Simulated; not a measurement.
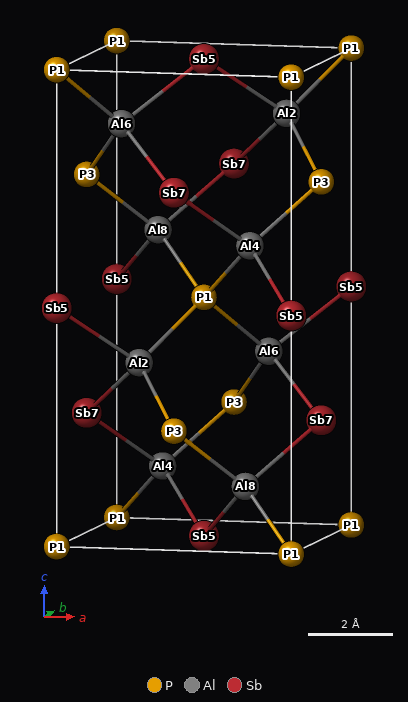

The structure (ball-and-stick view of the cell 2 times as large as that of the calculation, set on its symmetry axes, seen slightly off an axis; atoms are numbered from 1 in the order of the input). An atom can appear more than once, as a periodic image. Near neighbours in the periodic cell (some may lie outside the picture): P has 4 Al at 2.40 Å; Al has 2 P at 2.40 Å and 2 Sb at 2.65 Å; Sb has 4 Al at 2.65 Å.

## Run report: Al₂SbP, single-point calculation

Al₂SbP (8 atoms in the cell), computed with DFT, PBE, plane waves, PAW, no spin polarisation.

The structure was built on a prototype by a generator; it need not be a known phase. The geometry comes from this level: r2SCAN. It belongs to a series of runs on one base structure; here: low cutoff and coarse mesh. Figures and captions count atoms from 1; the log counts them from 0 in places.

### What the program printed
```
Warning: basis.ecutwfc = 260 eV is below the records' recommended 420 eV, and the density's cutoff is lower with it unless basis.ecutrho_ratio is high enough to keep the records' density cutoff: compare with a run at a higher cutoff
scf.n_extra_bands = 6 over 26 filled bands (N_el = 52.0): the run solves 32 bands
Engine: dft, aarch64-unknown-linux-gnu
Pseudopotentials: kind: paw
Pseudopotential: P, paw, valence charge 5, recommended cutoff 420 eV (normal), P.paw
Pseudopotential: Al, paw, valence charge 3, recommended cutoff 420 eV (normal), Al.paw
Pseudopotential: Sb, paw, valence charge 15, recommended cutoff 420 eV (normal), Sb.paw
Functional definition: PBE
  parameter kappa = 0.804
  parameter beta = 0.06672455060314922
  exchange = pbe_x(kappa = kappa, mu = beta*pi^2/3)
  correlation = pbe_c(beta = beta)
Crystal: 8 atoms, lattice volume = 196.489 Å³
Basis set: ecut = 260 eV, 1855 PW (Γ), exchange–correlation on 80×80×80 points (8 copies of the dense FFT grid, shifted against one another)
Bands: 32, of which v1, the nominal top of the filled ones, is band 26 counted from 1 (25 counted from 0)
Symmetry: 8 space group operations
Space group: I-42d (ITA 122), of the structure as read, at distance tolerance 5.8e-5 Å
k-points: 4 of 8
Non-local potential: P, projectors of the file, l = 0: 2, l = 1: 2, l = 2: 2
Non-local potential: Al, projectors of the file, l = 0: 2, l = 1: 2, l = 2: 1
Non-local potential: Sb, projectors of the file, l = 0: 2, l = 1: 2, l = 2: 2, l = 3: 2
PAW form: soft (Blöchl's): semilocal exchange-correlation on the pseudo side does not see the compensation charge
PAW one-centre angular grid: P, 110 points (default); XC on 64 Gauss nodes
PAW one-centre angular grid: Al, 110 points (default); XC on 64 Gauss nodes
PAW one-centre angular grid: Sb, 590 points (default); XC on 64 Gauss nodes
Initial density: superposition of atomic densities (neutral atoms: chi_scale 0, normalization atom), corrected by the library's trained network
Initial wavefunctions: pseudopotential atomic-orbital guess
Functional: x = pbe(κ = 0.804, μ = 0.2195149727645171), c = pbe(β = 0.06672455060314922)
SCF iter   1: F=—  HF=-16630.854939 eV  |F-HF|=—  |Δ(HF+E_count)|=         —  Δρ=6.45e-3  dr2=3.23e-2  ethr=1.77e-3  ⟨swp⟩=9.2  Hψ=700  notcnv=0
preconditioner: auto → Resta (q_TF=auto, 2.186 Å⁻¹)  ε∞=5.0  [insulator: Δε(μ)=1.201 eV  Ē_g=7.481 eV  σ=0.020 eV  W_gap=1.00  n_scr=36 (ndim 8)  ℏωp=15.0 eV  f_vac=0.000  D(μ)=0.00/eV (n_scr^D=0)  ε∞_Penn≈5.0]
SCF iter   2: F=—  HF=-16630.841569 eV  |F-HF|=—  |Δ(HF+E_count)|=   1.34e-2  Δρ=2.53e-3  dr2=4.14e-3  ethr=6.20e-5  ⟨swp⟩=2.8  Hψ=285  notcnv=0  defer=7
SCF iter   3: F=—  HF=-16630.843216 eV  |F-HF|=—  |Δ(HF+E_count)|=   1.65e-3  Δρ=5.90e-4  dr2=3.34e-4  ethr=7.97e-6  ⟨swp⟩=2.0  Hψ=240  notcnv=0  defer=7
SCF iter   4: F=—  HF=-16630.843572 eV  |F-HF|=—  |Δ(HF+E_count)|=   3.56e-4  Δρ=8.48e-5  dr2=2.41e-5  ethr=6.43e-7  ⟨swp⟩=2.0  Hψ=179  notcnv=0  defer=7
SCF iter   5: F=—  HF=-16630.843647 eV  |F-HF|=—  |Δ(HF+E_count)|=   7.45e-5  Δρ=2.79e-5  dr2=3.35e-6  ethr=4.63e-8  ⟨swp⟩=2.0  Hψ=172  notcnv=0  defer=7
SCF iter   6: F=—  HF=-16630.843648 eV  |F-HF|=—  |Δ(HF+E_count)|=   1.03e-6  Δρ=9.32e-6  dr2=2.33e-7  ethr=6.45e-9  ⟨swp⟩=2.0  Hψ=183  notcnv=0  defer=7
SCF iter   7: F=-16630.843648 eV  HF=-16630.843648 eV  |F-HF|=1.64e-8  |Δ(HF+E_count)|=   3.73e-7  Δρ=1.81e-6  dr2=1.11e-8  ethr=1.92e-10  ⟨swp⟩=10.5  Hψ=562  notcnv=0
SCF 1 converged in 7 iterations: F = -16630.843648 eV  dr2 = 1.11e-8
  greatest PAW one-centre occupation: 1.005 electrons in one spin orbital (limit 2), on the Sb atom at site 4 (counted from 0), in its partial waves of l = 2
```

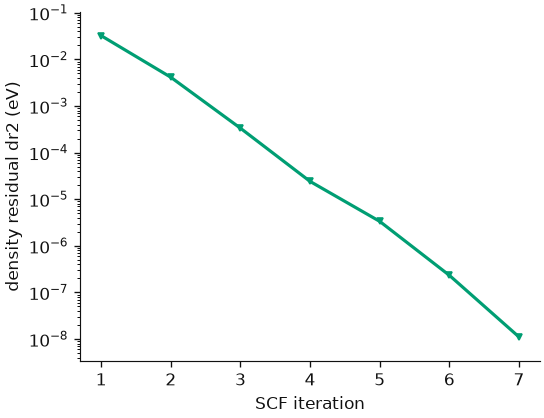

Convergence of the self-consistent field: density residual dr2 against the SCF iteration. The residual falls at every step.

```
NSCF: frozen V_eff on 9 k-points
SCF converged after 7 iterations
Free energy (F): -16630.843648 eV
Harris-Foulkes:  -16630.843648 eV  (|F-HF|=1.64e-8)
Internal energy: -16630.843648 eV  (E = F + TS)
E sigma→0 (E₀):  -16630.843648 eV
Fermi energy:    6.461232 eV
--- Per-component energies (eV) ---
  E_band       = -399.565435
  E_kinetic    = 654.955037
  E_local      = -4276.609138  (includes V_loc(G=0)·N_el)
  E_nonlocal   = 829.935497
  E_hartree    = 1924.063555
  E_xc         = -558.846572
  E_vxc        = -429.931414  (∫ρ·V_xc dr)
  E_paw        = -12161.450784  (= ΣΔE_a)
  E_vpaw       = -1026.042528  (= ΣTr[D̂ρ^β])
  E_aug_tail   = -0.000047  (compensation charges beyond the density's cutoff)
  E_ewald      = -3042.891196
  E_smearing   = -0.000000  (= −TS)
  E_closure    = -0.000000  (closes the sum)
  Σ components = -16630.843648   (vs F -16630.843648, Δ=0.00e0)
--- Forces (eV/Å), atoms counted from 1 ---
  atom   1  P      0.00000000     0.00000000     0.00000000
  atom   2  Al     0.04202851     0.00000000    -0.00000000
  atom   3  P     -0.00000000     0.00000000     0.00000000
  atom   4  Al    -0.00000000     0.04202851    -0.00000000
  atom   5  Sb     0.00000000     0.00000000     0.00000000
  atom   6  Al    -0.04202851     0.00000000    -0.00000000
  atom   7  Sb     0.00000000    -0.00000000     0.00000000
  atom   8  Al     0.00000000    -0.04202851     0.00000000
  max |Σ_I F_I| component: 1.39e-17 eV/Å
--- Stress (GPa, compression-positive) ---
        1.649728      -0.000000       0.000000
       -0.000000       1.649728       0.000000
        0.000000      -0.000000       0.904760
  P = ⅓ Tr σ = 1.4014 GPa (14.014 kbar)
--- Band table (eV) ---
  k-point 0: bands = ["-22.1797", "-22.1675", "-22.1675", "-22.1659", "-22.1659", "-22.1650", "-22.1636", "-22.1590", "-22.1460", "-22.1392", "-5.4299", "-3.8692", "-3.0245", "-2.3902", "0.2827", "0.6470", "0.6470", "2.5339", "2.5339", "2.8145", "3.1078", "3.7658", "3.7658", "5.7487", "5.7487", "5.8612", "7.0690", "7.5889", "7.9662", "9.5566", "9.5566", "9.5851"]
  k-point 1: bands = ["-22.1816", "-22.1816", "-22.1755", "-22.1755", "-22.1746", "-22.1746", "-22.1518", "-22.1518", "-22.1414", "-22.1414", "-4.4462", "-4.4462", "-3.2431", "-3.2431", "0.2643", "0.2643", "1.3278", "1.3278", "2.8526", "2.8526", "4.5474", "4.5474", "4.9661", "4.9661", "5.3819", "5.3819", "7.7083", "7.7083", "8.8295", "8.8295", "9.8809", "9.8809"]
  k-point 2: bands = ["-22.1810", "-22.1776", "-22.1770", "-22.1766", "-22.1686", "-22.1625", "-22.1554", "-22.1545", "-22.1484", "-22.1461", "-4.7995", "-4.3325", "-3.5001", "-2.7991", "0.6755", "0.8447", "1.9982", "2.1419", "2.4665", "2.5135", "3.5837", "3.7526", "3.9377", "4.2912", "4.4687", "5.3680", "8.8234", "8.8921", "9.0411", "9.2120", "9.6564", "9.9634"]
  k-point 3: bands = ["-22.1864", "-22.1864", "-22.1776", "-22.1776", "-22.1706", "-22.1706", "-22.1660", "-22.1660", "-22.1466", "-22.1466", "-4.7221", "-4.7221", "-2.9642", "-2.9642", "0.3407", "0.3407", "2.4064", "2.4064", "3.3734", "3.3734", "3.9682", "3.9682", "4.4155", "4.4155", "4.7587", "4.7587", "7.0973", "7.0973", "7.6876", "7.6876", "8.0331", "8.0331"]
```

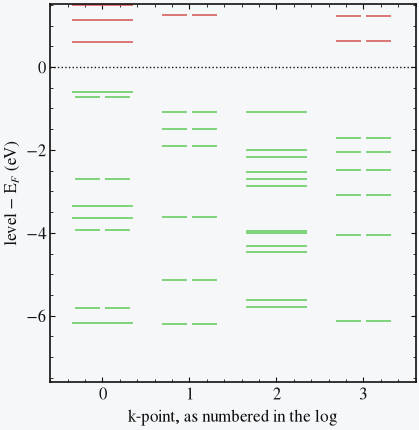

Kohn–Sham levels near the Fermi level (dotted) at the few k-points that the log prints; levels within 0.02 eV of each other stand side by side. Among these points the highest filled and lowest empty levels are 1.21 eV apart, which is the gap on the mesh.

This output came from the following input.

### Input
```yaml
crystal:
  lattice:
    - [-2.9142788906, 2.9142788906, 5.7838487558]
    - [2.9142788906, -2.9142788906, 5.7838487558]
    - [2.9142788906, 2.9142788906, -5.7838487558]
  atoms:
    - { symbol: P, position: [0.0, 0.0, 0.0] }
    - { symbol: Al, position: [0.625, 0.6627828945, 0.5377828945] }
    - { symbol: P, position: [0.25, 0.75, 0.5] }
    - { symbol: Al, position: [0.9127828945, 0.375, 0.0377828945] }
    - { symbol: Sb, position: [0.5, 0.5, 0.0] }
    - { symbol: Al, position: [0.125, 0.0872171055, 0.4622171055] }
    - { symbol: Sb, position: [0.75, 0.25, 0.5] }
    - { symbol: Al, position: [0.3372171055, 0.875, -0.0377828945] }
kpoints:
  mp_grid: { grid: [2, 2, 2] }
  band_path:
    path:
      - [0.0, 0.0, 0.0]
      - [0.0, 0.0, 0.5]
      - [0.25, 0.25, 0.25]
      - [0.0, 0.5, 0.0]
      - [0.5, 0.5, -0.5]
      - [0.3134699818, 0.6865300182, -0.3134699818]
      - [-0.3134699818, 0.3134699818, 0.3134699818]
      - [-0.1269399637, 0.1269399637, 0.5]
      - [0.5, 0.5, -0.1269399637]
    npoints: 1
hamiltonian:
  xc: pbe
scf:
  occupations: { method: fermi_dirac, width: 0.02 }
  n_extra_bands: 6
output:
  forces: true
  stress: true
  eigenvalues: true
basis:
  ecutwfc: 260
```

Launch command:
```bash
dft run input.yaml --threads 2 --pin off --max-ram 3686MiB --backend cpu --events-out ev --progress --plain --runs-dir out
```

### Key numbers

```csv
quantity,value
outcome,converged
space group (tolerance 0.01 Å),I-42d (122)
electrons treated,52
free energy,−16630.8436 eV
Fermi energy,6.461 eV
gap on the k-point mesh,1.21 eV
pressure,1.40 GPa
largest force (length of the vector),0.042 eV/Å
hardware,"2 threads of Arm Neoverse V1, 24 GiB of memory available, shared host"
wall time,1.9 s (CPU time 3.5 s)
peak memory,0.34 GiB
```

### Remarks

Warnings of the run: the cutoff is below the recommended one. So coarse a mesh can miss the band edges, so the true gap of this method can be much smaller, or zero. The k-point mesh is coarse for a cell of this size, so the results may not be converged.
